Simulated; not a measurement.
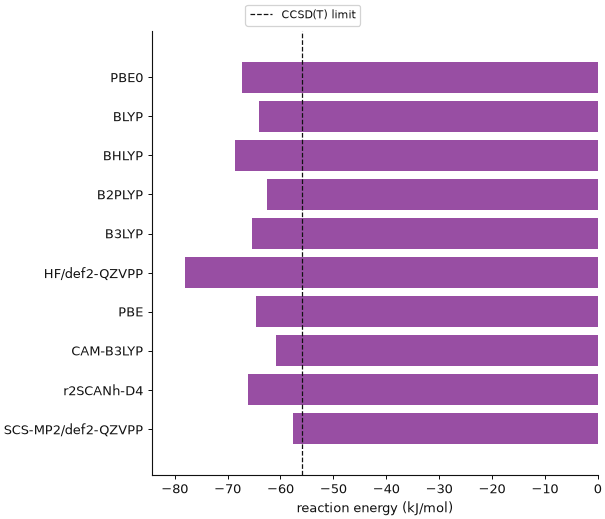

Electronic reaction energy of CH₄F₂GaN (C[NH][Ga]([F])[F]) + HCl (Cl) → GaClF₂ ([F][Ga]([F])[Cl]) + CH₅N (CN) (SMILES in brackets) at several levels (functionals in def2-TZVPP unless a basis is named), isolated molecules at PBE0-D4 triple-zeta geometries, minima by their frequencies, no zero-point or thermal terms. The line is frozen-core CCSD(T) at the basis limit (MP2 extrapolated from triple and quadruple zeta, plus CCSD(T) less MP2 in a smaller set). B2PLYP holds a correlation term that converges slowly with the basis, so part of the distance to the limit is basis error. No dispersion term is added to PBE0, BLYP, BHLYP, B2PLYP, B3LYP, PBE and CAM-B3LYP. The distance of SCS-MP2/def2-QZVPP to the limit includes basis error.

What do zero-point energy and temperature add?

Answer. Zero-point change 11.7 kJ/mol; at 298.15 K and 1 bar the CCSD(T) limit plus thermal terms gives an enthalpy of reaction of −47.2 and a free energy of −49.5 kJ/mol (harmonic PBE0-D4 modes, ideal gas).

Give the values.

Answer.
| level | kJ/mol | less CCSD(T) limit |
| --- | --- | --- |
| PBE0 | −67.2 | −11.3 |
| BLYP | −64.1 | −8.2 |
| BHLYP | −68.7 | −12.8 |
| B2PLYP | −62.6 | −6.6 |
| B3LYP | −65.3 | −9.4 |
| HF/def2-QZVPP | −78.1 | −22.1 |
| PBE | −64.6 | −8.6 |
| CAM-B3LYP | −60.9 | −5.0 |
| r2SCANh-D4 | −66.1 | −10.2 |
| SCS-MP2/def2-QZVPP | −57.6 | −1.6 |
| CCSD(T) limit | −55.9 | 0.0 |

Known limits of this run: no scalar relativity up to krypton; outer-core shells are correlated without core-valence functions, which makes the correlated values less sure; one conformer of each flexible molecule.
